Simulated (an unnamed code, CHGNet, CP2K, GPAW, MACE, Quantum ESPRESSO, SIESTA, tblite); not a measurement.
## CP2K runs on twisted 2H-MoSe2/1T-TaS2 bilayer, 21.79° (42 atoms)

How do the settings of CP2K change the result for twisted 2H-MoSe2/1T-TaS2 bilayer, 21.79° (42 atoms)? A plane-wave run serves as the yardstick.

Main program and level: CP2K 2026.2; the method is named at each step.

### Step 1. The starting structure

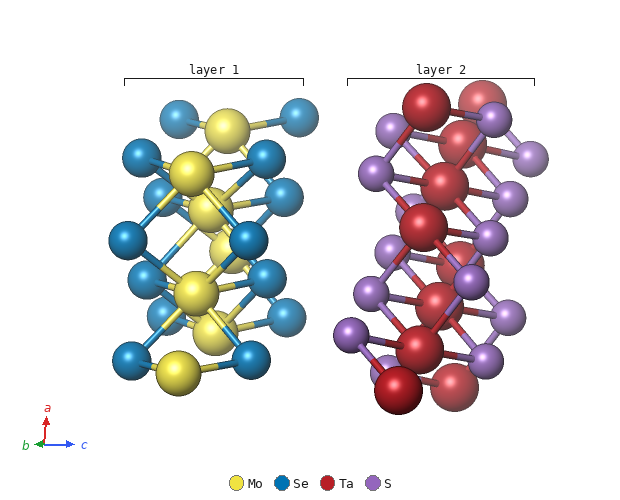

Start, viewed from the side, with the c axis across the page; molybdenum yellow, selenium blue, tantalum red, sulfur purple. Some periodic images of atoms are drawn too.

The cell holds 42 atoms: 7 Mo, 14 Se, 7 Ta and 14 S. Cell: a = 8.797 Å, b = 8.797 Å, c = 21.570 Å, α = 90.0°, β = 90.0°, γ = 120.0°. 2H-MoSe2 (a = 3.29 Å) under 1T-TaS2 (a = 3.36 Å), bilayer, commensurate cell of 7 unit cells a layer, twist 21.79 deg, both strained to the mean lattice constant; facing planes 3.17 Å apart; 12 Å of vacuum; layers as built, displaced by a Gaussian of 0.01 Å. Then every atom was moved at random, 0.03 Å r.m.s. a Cartesian component. Regions: layer 1, 21 atoms (7 Mo and 14 Se); layer 2, 21 atoms (7 Ta and 14 S). Vacuum lies along c.

The yardstick, on the same geometry:

```
method                 : Kohn-Sham DFT, PBE, SSSP efficiency 1.3.0 pseudopotentials, plane waves (Quantum ESPRESSO 7.5); sssp-pbe-1.3.0-efficiency, cutoffs 45/360 Ry, Γ point
r.m.s. force component : 0.4471 eV/Å
longest force          : 1.447 eV/Å
time                   : 3.4 min on 4 MPI ranks of Arm Neoverse V2, shared host
CPU time               : 14 min
```

### Step 2. PBE, DZVP-UZH, 600/60 Ry, diagonalisation

Method: Kohn-Sham DFT, PBE, GTH-PBE pseudopotentials, Gaussian and plane waves, DZVP-MOLOPT (UZH set), diagonalisation.

input.inp reads:

```
&GLOBAL
  PROJECT cell
  RUN_TYPE ENERGY_FORCE
  PRINT_LEVEL LOW
&END GLOBAL
&FORCE_EVAL
  METHOD QS
  &DFT
    BASIS_SET_FILE_NAME BASIS_MOLOPT_UZH
    POTENTIAL_FILE_NAME POTENTIAL_UZH
    &MGRID
      CUTOFF 600
      REL_CUTOFF 60
      NGRIDS 5
    &END MGRID
    &QS
      EPS_DEFAULT 1.0E-12
    &END QS
    &SCF
      SCF_GUESS ATOMIC
      EPS_SCF 1.0E-06
      MAX_SCF 200
      ADDED_MOS 28
      &DIAGONALIZATION
        ALGORITHM STANDARD
      &END DIAGONALIZATION
      &SMEAR ON
        METHOD FERMI_DIRAC
        ELECTRONIC_TEMPERATURE [K] 580
      &END SMEAR
      &MIXING
        METHOD BROYDEN_MIXING
        ALPHA 0.15
        NBROYDEN 8
      &END MIXING
      &PRINT
        &RESTART OFF
        &END RESTART
      &END PRINT
    &END SCF
    &XC
      &XC_FUNCTIONAL PBE
      &END XC_FUNCTIONAL
    &END XC
    &PRINT
      &MULLIKEN ON
      &END MULLIKEN
      &HIRSHFELD ON
        SHAPE_FUNCTION DENSITY
      &END HIRSHFELD
      &MO ON
        EIGENVALUES T
        OCCUPATION_NUMBERS T
        MO_INDEX_RANGE 168 191
        &EACH
          QS_SCF 0
        &END EACH
        ADD_LAST NUMERIC
      &END MO
    &END PRINT
  &END DFT
  &SUBSYS
    &CELL
      A 8.79710 0.00000 0.00000
      B -4.39855 7.61851 0.00000
      C 0.00000 0.00000 21.57000
    &END CELL
    &COORD
      SCALED
      Mo 0.18904 0.23383 0.35586
      Se 0.24263 0.05682 0.43211
      Se 0.24735 0.05319 0.27840
      Mo 0.33365 0.66054 0.35686
      Se 0.38470 0.48322 0.43254
      Se 0.37970 0.47730 0.27942
      Mo 0.47750 0.09653 0.35701
      Se 0.52386 0.90182 0.43405
      Se 0.52325 0.90353 0.28033
      Mo 0.62765 0.52577 0.35516
      Se 0.67066 0.33041 0.43306
      Se 0.66987 0.33267 0.27879
      Mo 0.75978 0.95681 0.35675
      Se 0.81013 0.77099 0.43684
      Se 0.81378 0.77068 0.27807
      Mo 0.90490 0.38786 0.35667
      Se 0.95068 0.19054 0.43239
      Se 0.94375 0.18858 0.27958
      Mo 0.05323 0.81331 0.35499
      Se 0.09847 0.61976 0.43221
      Se 0.09491 0.61743 0.28001
      Ta 0.13703 0.71022 0.65186
      S 0.37807 0.89859 0.72263
      S 0.33359 0.66400 0.57991
      Ta 0.99638 0.99558 0.65026
      S 0.24503 0.18814 0.72329
      S 0.19042 0.95608 0.58031
      Ta 0.28804 0.42751 0.65147
      S 0.53090 0.62517 0.72172
      S 0.47635 0.38209 0.58179
      Ta 0.57068 0.85528 0.65171
      S 0.80422 0.04916 0.72213
      S 0.75983 0.81005 0.58124
      Ta 0.42881 0.14304 0.65264
      S 0.66602 0.33385 0.72139
      S 0.61851 0.09152 0.58253
      Ta 0.71349 0.57464 0.65341
      S 0.95086 0.76645 0.72155
      S 0.90781 0.53524 0.57846
      Ta 0.85899 0.28838 0.65063
      S 0.09403 0.47861 0.72111
      S 0.05010 0.24001 0.58114
    &END COORD
    &KIND Mo
      BASIS_SET DZVP-MOLOPT-PBE-GTH-q14
      POTENTIAL GTH-PBE-q14
    &END KIND
    &KIND Se
      BASIS_SET DZVP-MOLOPT-PBE-GTH-q6
      POTENTIAL GTH-PBE-q6
    &END KIND
    &KIND Ta
      BASIS_SET DZVP-MOLOPT-PBE-GTH-q13
      POTENTIAL GTH-PBE-q13
    &END KIND
    &KIND S
      BASIS_SET DZVP-MOLOPT-PBE-GTH-q6
      POTENTIAL GTH-PBE-q6
    &END KIND
  &END SUBSYS
  &PRINT
    &FORCES ON
    &END FORCES
  &END PRINT
&END FORCE_EVAL
```

Command:

```sh
$ OMP_NUM_THREADS=2 cp2k.psmp -i input.inp > output.txt
```

Numbers of over 12 decimals in the logs are rounded to 6 here.

What it wrote:

```text
CP2K| version string:                                       CP2K version 2026.2
 CP2K| Input file name                                                 input.inp
 GLOBAL| Basis set file name                                    BASIS_MOLOPT_UZH
 GLOBAL| Potential file name                                       POTENTIAL_UZH
 GLOBAL| Run type                                                   ENERGY_FORCE
 GLOBAL| Total number of message passing processes                             1
 GLOBAL| Number of threads for this process                                    2
 TOTAL NUMBERS AND MAXIMUM NUMBERS
  Total number of            - Atomic kinds:                                   4
                             - Atoms:                                         42
                             - Shell sets:                                    42
                             - Shells:                                       252
                             - Primitive Cartesian functions:                196
                             - Cartesian basis functions:                    826
                             - Spherical basis functions:                    728
  Maximum angular momentum of- Orbital basis functions:                        3
                             - Local part of the GTH pseudopotential:          2
                             - Non-local part of the GTH pseudopotential:      4
 SCF PARAMETERS         Density guess:                                    ATOMIC
                        max_scf:                                             200
                        eps_scf:                                        1.00E-06
                        added MOs                                        28    0
                        Mixing method:                            BROYDEN_MIXING
                                                charge density mixing in g-space
                        Smear method:                                FERMI_DIRAC
                        Electronic temperature [K]:                        580.0
                        Electronic temperature [a.u.]:                  1.84E-03
                        Accuracy threshold:                             1.00E-10
 Extrapolation method: initial_guess
 Number of electrons:                                                        357
 Number of occupied orbitals:                                                179
 Number of molecular orbitals:                                               207
 Number of orbital functions:                                                728
 Number of independent orbital functions:                                    728
 SCF WAVEFUNCTION OPTIMIZATION
  Step     Update method      Convergence         Total energy    Change
     1 NoMix/Diag. 0.15E+00     1.12503702     -1163.4424677548 -1.16E+03
     2 Broy./Diag. 0.15E+00     0.66749271     -1179.0859768518 -1.56E+01
     3 Broy./Diag. 0.15E+00     0.05848713     -1164.9789401524  1.41E+01
     4 Broy./Diag. 0.15E+00     0.09302844     -1161.2928678684  3.69E+00
[...]
41 Broy./Diag. 0.15E+00     0.00000135     -1158.1192510909 -6.25E-06
    42 Broy./Diag. 0.15E+00     0.00000042     -1158.1192494191  1.67E-06
  *** SCF run converged in    42 steps ***
  Electronic density on regular grids:       -356.9999999998        0.0000000002
  Core density on regular grids:              356.9999999996       -0.0000000004
  Total charge density on r-space grids:       -0.0000000002
  Total charge density g-space grids:          -0.0000000002
  Overlap energy of the core charge distribution:               2.01651e-08
  Self energy of the core charge distribution:              -2117.893050
  Core Hamiltonian energy:                                    473.212790
  Hartree energy:                                             650.939869
  Exchange-correlation energy:                               -164.362398
  Electronic entropic energy:                                  -0.016461
  Fermi energy:                                                 0.095672
  Total energy:                                             -1158.119249
  Total energy (extrapolated to T->0):                      -1158.111019
 MO| EIGENVALUES AND OCCUPATION NUMBERS
 MO|
 MO|  Index      Eigenvalue [a.u.]        Eigenvalue [eV]             Occupation
 MO|    168               0.050656               1.378413               2.000000
 MO|    169               0.051753               1.408277               2.000000
 MO|    170               0.053852               1.465397               2.000000
[...]
MO|    190               0.141412               3.848005               0.000000
 MO|    191               0.147665               4.018156               0.000000
 MO| Sum:                                                             357.000000
 MO| E(Fermi):            0.095672 a.u.          2.603363 eV
 !-----------------------------------------------------------------------------!
                     Mulliken Population Analysis
 #  Atom  Element  Kind  Atomic population                           Net charge
       1     Mo       1         14.098151                             -0.098151
       2     Se       2          5.912127                              0.087873
       3     Se       2          5.933312                              0.066688
[...]
41     S        4          5.996980                              0.003020
      42     S        4          6.019882                             -0.019882
 # Total charge                            357.000000                  0.000000
 !-----------------------------------------------------------------------------!
 !-----------------------------------------------------------------------------!
                           Hirshfeld Charges
  #Atom  Element  Kind  Ref Charge     Population                    Net charge
      1       Mo     1      14.000         13.826                         0.174
      2       Se     2       6.000          6.079                        -0.079
      3       Se     2       6.000          6.086                        -0.086
[...]
41       S      4       6.000          6.126                        -0.126
     42       S      4       6.000          6.126                        -0.126
  Total Charge                                                            0.000
 !-----------------------------------------------------------------------------!
 ENERGY| Total FORCE_EVAL ( QS ) energy [hartree]          -1158.119219
 FORCES| Atomic forces [hartree/bohr]
 FORCES|   Atom     x               y               z               |f|
 FORCES|      1 -7.59321976E-03  2.19253452E-02 -7.28395913E-03   2.43194122E-02
 FORCES|      2  2.32795885E-03 -1.36333589E-02  1.24070036E-02   1.85801401E-02
 FORCES|      3 -5.67467009E-03 -5.83953628E-03 -8.94360175E-03   1.20950435E-02
[...]
FORCES|     41  1.01311522E-03 -3.65553832E-03  1.74809059E-02   1.78877454E-02
 FORCES|     42 -4.18584668E-04  3.59541950E-03 -5.04901291E-03   6.21247019E-03
 FORCES| Sum     2.73014539E-06  1.67139451E-06 -3.60718403E-06
 FORCES| Total atomic force                                       4.82276167E-06
```

Banners, paths, timers and routine set-up lines are dropped from the logs unmarked, and long logs keep their key lines alone; longer cuts are marked.

Numbers from this run, and their distance from the reference:

```yaml
r_m_s_force_component: 0.4577 eV/Å
r_m_s_difference_of_force_components: 101 meV/Å
longest_difference_of_force_vectors: 296.9 meV/Å
force_difference_over_r_m_s_force: 22.59 %
slope_of_forces_against_the_reference_s: 0.9986
correlation_of_force_components: 0.9754
```

Length of the force difference by element (eV/Å):

| element | atoms | mean | most |
| --- | --- | --- | --- |
| Mo | 7 | 0.040 | 0.058 |
| S | 14 | 0.11 | 0.12 |
| Se | 14 | 0.28 | 0.30 |
| Ta | 7 | 0.023 | 0.037 |

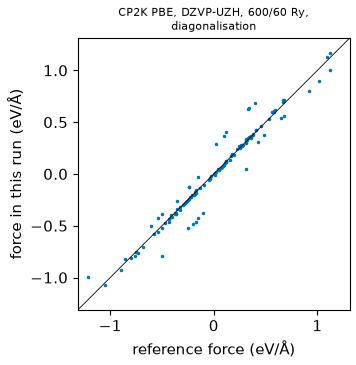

Force components against those of the reference; the line marks equality.

Local excerpt of 10 atoms (numbers count through the whole input) about S29, picked at random; x, y, z are measured from there.

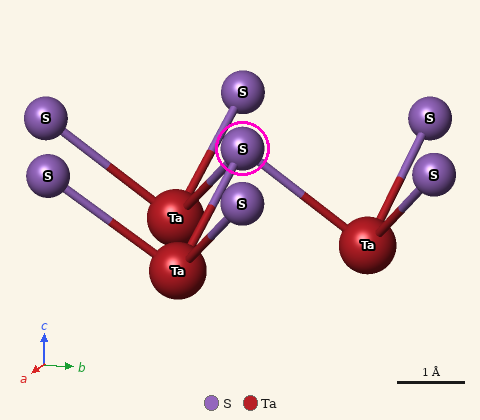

The atoms of the table, within 3.4 Å (arrows a, b, c point along x, y, z); some may hide others; the central atom is ringed.

| atom | x | y | z | distance (Å) | bonds | Hirshfeld charge (e) | Fx | Fy | Fz (eV/Å) |
| --- | --- | --- | --- | --- | --- | --- | --- | --- | --- |
| S29 | 0.00 | 0.00 | 0.00 | 0.00 | 3 | -0.12 | -0.48 | -0.27 | 1.01 |
| Ta37 | 1.83 | -0.38 | -1.47 | 2.38 | 6 | 0.22 | -0.17 | 0.24 | -0.75 |
| Ta31 | -0.66 | 1.75 | -1.51 | 2.41 | 6 | 0.25 | 0.27 | 0.30 | -0.22 |
| Ta28 | -1.27 | -1.51 | -1.52 | 2.48 | 6 | 0.24 | 0.01 | -0.40 | 0.27 |
| S38 | 3.07 | 1.08 | 0.00 | 3.26 | 3 | -0.11 | 0.53 | 0.14 | 0.80 |
| S32 | 0.54 | 3.23 | 0.01 | 3.27 | 3 | -0.13 | 0.38 | 0.35 | 0.37 |
| S23 | -2.55 | 2.08 | 0.02 | 3.29 | 3 | -0.13 | 0.04 | 0.37 | 0.31 |
| S35 | 2.47 | -2.22 | -0.01 | 3.32 | 3 | -0.12 | 0.10 | -0.05 | 0.54 |
| S26 | -0.59 | -3.33 | 0.03 | 3.38 | 3 | -0.13 | -0.58 | 0.13 | 0.56 |
| S41 | -3.20 | -1.12 | -0.01 | 3.39 | 3 | -0.13 | 0.05 | -0.19 | 0.90 |

Forces lie 23 % from the reference's.

### Step 3. PBE, TZV2P-UZH, 600/60 Ry, diagonalisation

Method: Kohn-Sham DFT, PBE, GTH-PBE pseudopotentials, Gaussian and plane waves, TZV2P-MOLOPT (UZH set), diagonalisation.

input.inp, as its differences from that of step 2:

```diff
@@ -68,7 +68,30 @@
     &COORD
-      SCALED
-[... 42 atom lines left out: the same atoms as in the first run ...]
+      Mo 0.63449 1.78144 7.67590
+      Se 1.88451 0.43288 9.32061
+      Se 1.94200 0.40523 6.00509
+      Mo 0.02973 5.03233 7.69747
+      Se 1.25878 3.68142 9.32989
+      Se 1.24083 3.63631 6.02709
+      Mo 3.77602 0.73541 7.70071
+      Se 0.64175 6.87052 9.36246
+      Se 0.62886 6.88355 6.04672
+      Mo 3.20887 4.00558 7.66080
+      Se 4.44654 2.51723 9.34110
+      Se 4.42965 2.53445 6.01350
+      Mo 2.47528 7.28947 7.69510
+      Se 3.73556 5.87380 9.42264
+      Se 3.76903 5.87143 5.99797
+      Mo 6.25447 2.95492 7.69337
+      Se 7.52513 1.45163 9.32665
+      Se 7.47278 1.43670 6.03054
+      Mo -3.10912 6.19621 7.65713
+      Se -1.85979 4.72165 9.32277
+[... 18 atom lines left out ...]
+      S 5.63182 4.07773 12.47738
+      Ta 6.28817 2.19703 14.03409
+      S -1.27800 3.64630 15.55434
+      S -0.61496 1.82852 12.53519
     &END COORD
     &KIND Mo
-      BASIS_SET DZVP-MOLOPT-PBE-GTH-q14
+      BASIS_SET TZV2P-MOLOPT-PBE-GTH-q14
       POTENTIAL GTH-PBE-q14
@@ -76,3 +99,3 @@
     &KIND Se
-      BASIS_SET DZVP-MOLOPT-PBE-GTH-q6
+      BASIS_SET TZV2P-MOLOPT-PBE-GTH-q6
       POTENTIAL GTH-PBE-q6
@@ -80,3 +103,3 @@
     &KIND Ta
-      BASIS_SET DZVP-MOLOPT-PBE-GTH-q13
+      BASIS_SET TZV2P-MOLOPT-PBE-GTH-q13
       POTENTIAL GTH-PBE-q13
@@ -84,3 +107,3 @@
     &KIND S
-      BASIS_SET DZVP-MOLOPT-PBE-GTH-q6
+      BASIS_SET TZV2P-MOLOPT-PBE-GTH-q6
       POTENTIAL GTH-PBE-q6
```

Command:

```sh
$ OMP_NUM_THREADS=1 mpirun -np 4 cp2k.psmp -i input.inp > output.txt
```

What it wrote:

```text
CP2K| version string:                                       CP2K version 2026.2
 CP2K| Input file name                                                 input.inp
 GLOBAL| Basis set file name                                    BASIS_MOLOPT_UZH
 GLOBAL| Potential file name                                       POTENTIAL_UZH
 GLOBAL| Run type                                                   ENERGY_FORCE
 GLOBAL| Total number of message passing processes                             4
 GLOBAL| Number of threads for this process                                    1
[... lines left out ...]
                        Smear method:                                FERMI_DIRAC
[... lines left out ...]
 Number of electrons:                                                        357
[... lines left out ...]
  Step     Update method    Convergence         Total energy    Change
[... lines left out ...]
  *** SCF run converged in    44 steps ***
[... lines left out ...]
  Fermi energy:                                                 0.095178
  Total energy:                                             -1158.232699
  Total energy (extrapolated to T->0):                      -1158.224556
[... lines left out ...]
 MO| E(Fermi):            0.095178 a.u.          2.589918 eV
[... lines left out ...]
                           Hirshfeld Charges
  #Atom  Element  Kind  Ref Charge     Population                    Net charge
      1       Mo     1      14.000         13.828                         0.172
      2       Se     2       6.000          6.079                        -0.079
      3       Se     2       6.000          6.085                        -0.085
[...]
41       S      4       6.000          6.130                        -0.130
     42       S      4       6.000          6.129                        -0.129
  Total Charge                                                            0.000
 !-----------------------------------------------------------------------------!
 ENERGY| Total FORCE_EVAL ( QS ) energy [hartree]          -1158.232693
 FORCES| Atomic forces [hartree/bohr]
 FORCES|   Atom     x               y               z               |f|
 FORCES|      1 -7.37227180E-03  2.15727464E-02 -7.13444747E-03   2.38879493E-02
 FORCES|      2  2.26055354E-03 -1.33832391E-02  9.19350067E-03   1.63933415E-02
 FORCES|      3 -5.48904923E-03 -5.75854535E-03 -5.70781805E-03   9.79130701E-03
[...]
FORCES|     41  8.25103143E-04 -3.41026204E-03  1.67116356E-02   1.70759903E-02
 FORCES|     42 -4.19964512E-04  3.61987492E-03 -4.51658953E-03   5.80339948E-03
 FORCES| Sum     6.43835091E-06  3.65237032E-06 -9.81608626E-06
 FORCES| Total atomic force                                       1.22942149E-05
```

Against the reference:

* r.m.s. force component: 0.4358 eV/Å
* r.m.s. difference of force components: 62.76 meV/Å
* longest difference of force vectors: 160.3 meV/Å
* force difference over r.m.s. force: 14.04 %
* slope of forces against the reference's: 0.9653
* correlation of force components: 0.9902

Against the first run (23 %), the force difference from the reference is 14 %, with 1400 basis functions against 728: the larger basis brings the forces nearer.

(Part 1 of 3 ends here.)

[Also dropped from logs without a mark: logging warnings of Python, and SIESTA's first energy breakdown and zero terms.]

[Logs are printed without paths, hosts, clocks, repeated set-up lines and the standing remarks that a program may print on its own settings, such as how far it seeks lower states.]

[Hosts, paths, dates, database ids (printed as entryN), source tags and the programs' standing remarks are cut or masked in the printed files.]
